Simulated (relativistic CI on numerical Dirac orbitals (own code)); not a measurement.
```
atom Pr  Z=59  charge=4  electrons=55
nucleus A=141  rms_radius_fm=4.8919
hamiltonian dirac-coulomb  breit=on  qed=on  c_scale=1
orbitals kli  potential=per-configuration
slater_scale 1
correlation none
mixing on
configurations
  [Xe] 4f
  [Ar] 3d9 4s2 4p6 4d10 4f2 5s2 5p6
end
absorption M4,5 T=80 lorentz=0.9 gauss=0.4
crystal_field D3d B20=-1660 B40=1060 B43=410 B60=630 B63=-760 B66=-460
```

Multiplet model: relativistic Dirac–Coulomb–Breit theory, one configuration a step, Slater integrals scaled by 1, 80 K, Voigt broadening (Lorentzian 0.9 eV, Gaussian 0.4 eV full widths), computed with a radial Dirac CI code.

The M₄,₅ X-ray absorption spectrum that results, with the strongest transitions as sticks:

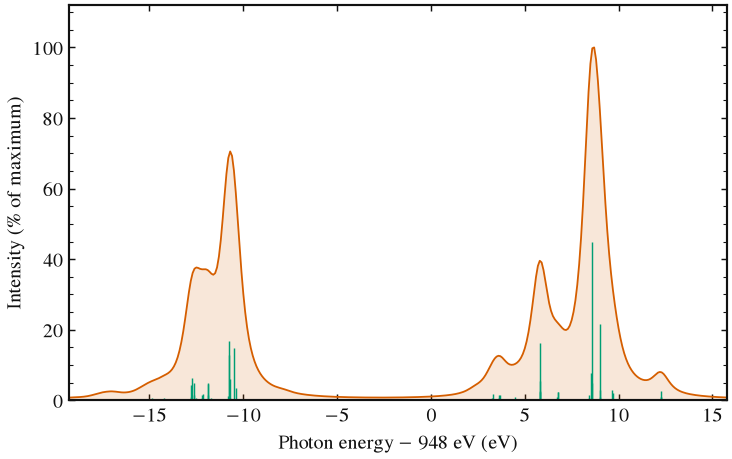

The main maxima lie at 935.5 eV (38), 937.3 eV (71), 951.6 eV (13), 953.8 eV (40), 956.7 eV (100) and 960.2 eV (8), heights in % of the largest; the centroid is at 947.9 eV. The lower edge holds 0.41 of the intensity (branching ratio, edges parted at 945 eV), and the core spin-orbit splitting of the orbitals is 21.0 eV. The ground state has S = 0.50.

Caveat: free-ion energies, so absolute edge positions are off by a few eV from solids.
